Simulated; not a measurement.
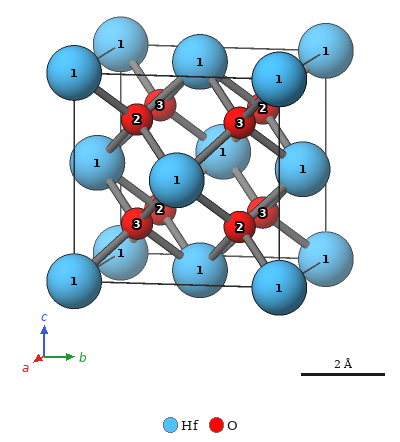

*The structure (ball-and-stick view of the cell 4 times as large as that of the calculation, set on its symmetry axes, seen slightly off an axis; atoms are numbered from 1 in the order of the input).*

Near neighbours in the crystal (not all of them lie inside the picture): Hf has 8 O at 2.21 Å; O has 4 Hf at 2.21 Å.

# Phonon calculation of HfO2

- system: HfO2 (Fm-3m, 3 atoms in the cell)
- method: DFT PBE, scalar-relativistic, plane waves, PAW

The input:
```yaml
crystal:
  lattice:
    - [0.0, 2.5485, 2.5485]
    - [2.5485, 0.0, 2.5485]
    - [2.5485, 2.5485, 0.0]
  atoms:
    - { symbol: Hf, position: [0.0, 0.0, 0.0], spin: 1.0 }
    - { symbol: O, position: [0.25, 0.25, 0.25] }
    - { symbol: O, position: [0.75, 0.75, 0.75] }
basis:
  ecutwfc: 420
kpoints:
  mp_grid: { grid: [8, 8, 8] }
hamiltonian:
  xc: pbe
scf:
  occupations: { method: fixed }
  max_iter: 80
output:
  eigenvalues: true
  populations: true
magnetization:
  spin_polarized: true
phonons:
  method: dfpt
  dielectric: true
  rigid_motions: translations
```

Run on 1 thread of Intel Xeon @ 2.90GHz (Ice Lake), 192 GiB of memory available, shared host.

Run as:
```bash
dft run input.yaml --threads 1 --pin off --max-ram 1228MiB --backend cpu --events-out ev --progress --plain --runs-dir out
```

What the program printed:
```
Error: inconsistent input (scf.occupations.method, magnetization): a σ = 0 step fill (method: fixed, or a smearing width below the step floor) with no hard lock on the total moment puts the same N_el/2 bands in each spin channel, which gives a total moment of zero, but the starting moments sum to +1.0000 μB; make the starting moments (crystal.atoms[].spin / magnetization.per_species / magnetization.initial_magnetization) sum to zero, or set magnetization.spin_locking.lock_magnetization: hard with an even integer magnetization.initial_magnetization, or use a smearing method with a finite width, such as fermi_dirac
```

Outcome:

```json
{"quantity": "outcome", "value": "refused by the program"}
{"quantity": "space group (tolerance 0.01 Å)", "value": "Fm-3m (225)"}
```

Diagnosis:

Some settings of this run were drawn to be unusual or wrong. The program refused the input: “inconsistent input (scf.occupations.method, magnetization): a σ = 0 step fill (method: fixed, or a smearing width below the step floor) with no hard lock on the total moment puts the same N_el/2 bands in each spin channel, which gives a total moment of zero, but the starting moments sum to +1.0000 μB …”

Run time: the PBE phonon run behind this lasted 0.08 s of wall time on one thread of Intel Xeon Platinum 8375C (Ice Lake). The machine was shared, so the time is rough. The program was a development build.
